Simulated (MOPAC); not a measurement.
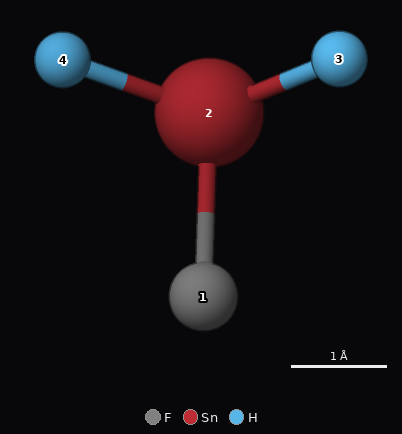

Fig. 1: The input geometry (ball-and-stick view, seen on its broad side; atoms are numbered from 1 in the order of the input). Sticks mark near contacts.

**Run report: SnH$_{2}$F, single-point calculation**

The run: single-point calculation of SnH$_{2}$F, multiplicity 2, SMILES [F][SnH2]. Method and program: PM6, ROHF (MOPAC 23.2.5).

The geometry was optimised with PM6.

Input (calc.mop):
```
PM6 DOUBLET 1SCF RHF AUX(PRECISION=9) THREADS=1
PM6 energy

F     -1.591925 1    -0.210717 1     0.665934 1
Sn     0.058910 1    -0.236051 1    -0.469255 1
H      1.159139 1    -1.111412 1     0.487701 1
H      0.334084 1     1.415173 1    -0.769597 1
```

Command:
```bash
mopac calc.mop
```

The program's output:
```
MOPAC v23.2.5
PM6 CALCULATION RESULTS

 *  PM6        - The PM6 Hamiltonian to be used
 *  DOUBLET    - SPIN STATE DEFINED AS A DOUBLET
 *  RHF        - RESTRICTED HARTREE-FOCK CALCULATION
 *  1SCF       - DO 1 SCF AND THEN STOP
 *  THREADS=1  - MULTI-THREADING NOT USED
 *  AUX        - OUTPUT AUXILIARY INFORMATION
PM6 DOUBLET 1SCF RHF AUX(PRECISION=9) THREADS=1
 PM6 energy

   ATOM   CHEMICAL          X               Y               Z
  NUMBER   SYMBOL      (ANGSTROMS)     (ANGSTROMS)     (ANGSTROMS)

     1       F         -1.59192500  *  -0.21071700  *   0.66593400  *
     2      Sn          0.05891000  *  -0.23605100  *  -0.46925500  *
     3       H          1.15913900  *  -1.11141200  *   0.48770100  *
     4       H          0.33408400  *   1.41517300  *  -0.76959700  *

          CARTESIAN COORDINATES

    NO.       ATOM           X           Y           Z

     1         F         -1.5919     -0.2107      0.6659
     2        Sn          0.0589     -0.2361     -0.4693
     3         H          1.1591     -1.1114      0.4877
     4         H          0.3341      1.4152     -0.7696

           Empirical Formula: H2 F Sn  =     4 atoms

      MOLECULAR POINT GROUP   :   Cs

 DOUBLET STATE CALCULATION

      THERE ARE    6 DOUBLY FILLED LEVELS

      RHF CALCULATION, NO. OF DOUBLY OCCUPIED LEVELS = 6

                       NO. OF SINGLY OCCUPIED LEVELS =    1

 -------------------------------------------------------------------------------
 PM6 DOUBLET 1SCF RHF AUX(PRECISION=9) THREADS=1
 PM6 energy

     1SCF WAS SPECIFIED, SO BFGS WAS NOT USED
     SCF FIELD WAS ACHIEVED

                              PM6 CALCULATION

          FINAL HEAT OF FORMATION =        -12.63550 KCAL/MOL =     -52.86692 KJ/MOL

          COSMO AREA              =         91.69 SQUARE ANGSTROMS
          COSMO VOLUME            =         78.97 CUBIC ANGSTROMS

          IONIZATION POTENTIAL    =          7.875483 EV          STATE:   1 DOUBLET A'
          HOMO (SOMO) LUMO (EV)   =      -11.904 ( -4.716)  1.258
          NO. OF FILLED LEVELS    =          6
          AND NO. OF OPEN LEVELS  =          1
          MOLECULAR WEIGHT        =        139.7042         POINT GROUP:  Cs

          MOLECULAR DIMENSIONS (Angstroms)

            Atom       Atom       Distance
            H     4    H     3     2.94026
            F     1    H     4     2.50026
           Sn     2    F     1     0.61558

          SCF CALCULATIONS        =          1

          WALL-CLOCK TIME         =      0.012 SECONDS
          COMPUTATION TIME        =      0.010 SECONDS

   ATOM   CHEMICAL          X               Y               Z
  NUMBER   SYMBOL      (ANGSTROMS)     (ANGSTROMS)     (ANGSTROMS)

     1       F         -1.59192500  *  -0.21071700  *   0.66593400  *
     2      Sn          0.05891000  *  -0.23605100  *  -0.46925500  *
     3       H          1.15913900  *  -1.11141200  *   0.48770100  *
     4       H          0.33408400  *   1.41517300  *  -0.76959700  *

                             CARTESIAN COORDINATES

   1    F       -1.591925000    -0.210717000     0.665934000
   2   Sn        0.058910000    -0.236051000    -0.469255000
   3    H        1.159139000    -1.111412000     0.487701000
   4    H        0.334084000     1.415173000    -0.769597000

           Empirical Formula: H2 F Sn  =     4 atoms

      MOLECULAR POINT GROUP   :   Cs

                  EIGENVALUES
 -37.10819 -16.87539 -13.95668 -13.69397 -12.46239 -11.90410  -4.71577   1.25775
   2.40049   3.65682

              NET ATOMIC CHARGES AND DIPOLE CONTRIBUTIONS

  ATOM NO.   TYPE          CHARGE      No. of ELECS.   s-Pop       p-Pop
    1          F          -0.510361        7.5104     1.97942     5.53095
    2         Sn           0.553739        3.4463     1.46860     1.97766
    3          H          -0.021689        1.0217     1.02169
    4          H          -0.021689        1.0217     1.02169
 DIPOLE           X         Y         Z       TOTAL
 POINT-CHG.     3.904    -0.143    -2.851     4.836
 HYBRID        -0.369     0.427     1.101     1.237
 SUM            3.534     0.284    -1.750     3.954

          ATOMIC ORBITAL ELECTRON POPULATIONS

     Atom    s        px        py        pz
    1  F   1.97942   1.70402   1.99032   1.83660
    2 Sn   1.46860   0.55971   0.79972   0.61823
    3  H   1.02169
    4  H   1.02169

 *                    *
 * JOB ENDED NORMALLY *
 *                    *

 TOTAL JOB TIME:             0.02 SECONDS

 == MOPAC DONE ==
```

Summary:

| quantity | value |
| --- | --- |
| outcome | converged |
| heat of formation | −12.64 kcal/mol |
| basis functions | 10 |
| dipole moment | 3.95 D |
| hardware | 1 thread of Arm Neoverse N1, 16 GiB of memory available, shared host |
| peak memory | 0.07 GiB |

Remarks:

MOPAC's energies along a path are heats of formation.
